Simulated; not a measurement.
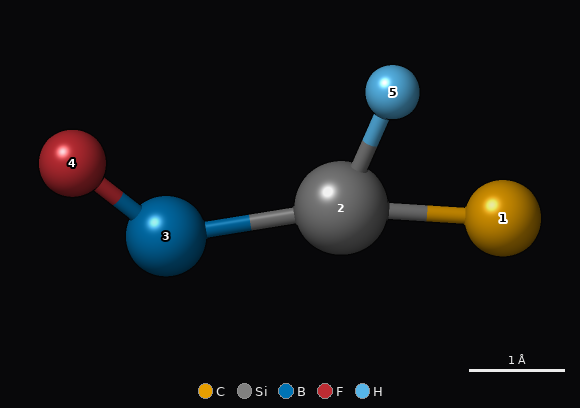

CHBFSi (multiplicity 2), before the relaxation. A ball-and-stick model, seen from a free direction.

The run was meant to prepare an end point of a later path (hydrogen shift) calculation, from a guessed geometry; whether the relaxed structure still is that end point isn't judged here.

The calculation used UKS PBE0/STO-3G.

Input file:
```yaml
crystal:
  periodic: [false, false, false]
  atoms:
    - { symbol: C, position_ang: [-1.23236, 1.16252, -0.71518] }
    - { symbol: Si, position_ang: [-0.167, -0.02066, -0.08809] }
    - { symbol: B, position_ang: [0.68612, -1.60295, 0.41996] }
    - { symbol: F, position_ang: [1.83075, -1.77493, 1.06156] }
    - { symbol: H, position_ang: [0.40852, 1.26087, 0.22825] }
magnetization:
  spin_polarized: true
  initial_magnetization: 1
basis:
  gaussian: { orbitals: STO-3G }
hamiltonian:
  xc: pbe0
relax:
  f_tol: 0.02
  max_steps: 50
output:
  orbitals: {}
```

Launched with:
```bash
dft run input.yaml --threads 1 --pin off --max-ram 2048MiB --backend cpu --events-out ev --progress --plain --runs-dir out
```

**Where does the relaxation end?**

The atom that moves furthest after the best rigid fit is C1 (0.57 Å). By element the largest moves are C 0.57 Å, H 0.44 Å, Si 0.35 Å, F 0.18 Å, B 0.14 Å. Some distances before and after: Si2–B3 1.868 → 1.949 Å, C1–Si2 1.711 → 1.735 Å, B3–F4 1.323 → 1.304 Å, Si2–H5 1.440 → 1.453 Å. Bond angles that change, for instance: C1–Si2–B3 165.9° → 123.2°, C1–Si2–H5 73.4° → 114.1°, Si2–B3–F4 129.6° → 123.4°. After 11 geometry steps the energy has fallen by 42.2 kJ/mol. Largest force component: 1.4 eV/Å at the start, 0.0067 eV/Å at the end. The run took 35 s on 1 thread of Intel(R) Xeon(R) Processor @ 2.70GHz (shared host), peak memory 0.16 GiB.

Step by step:

| step | E − E(0), kJ/mol | largest force component, eV/Å |
| --- | --- | --- |
| 0 | 0.00 | 1.3861 |
| 1 | -7.94 | 0.6417 |
| 2 | -9.53 | 0.0658 |
| 3 | -9.56 | 0.0559 |
| 4 | -10.08 | 0.3877 |
| 5 | -18.63 | 0.9826 |
| 6 | -34.94 | 0.9436 |
| 7 | -35.07 | 1.4556 |
| 8 | -38.80 | 0.6156 |
| 9 | -41.74 | 0.3515 |
| 10 | -42.09 | 0.1979 |
| 11 | -42.21 | 0.0067 |

Final geometry:

```xyz
5

C    -1.4748    0.6628   -0.8482
Si   -0.0091    0.2842   -0.0006
B     0.5777   -1.5408    0.3520
F     1.6823   -1.8305    0.9809
H     0.7499    1.4492    0.4224
```

The end point in the same view:

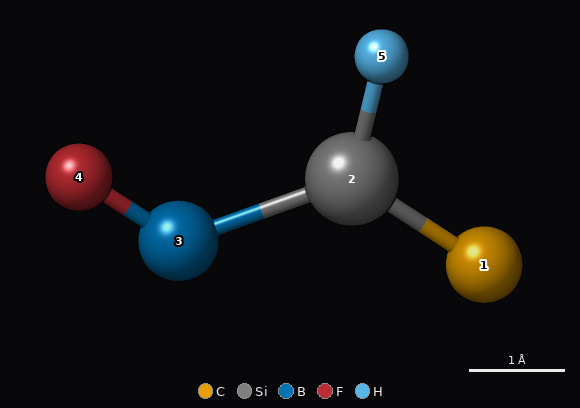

Limits of the set-up: STO-3G is a minimal basis, so the numbers are rough.
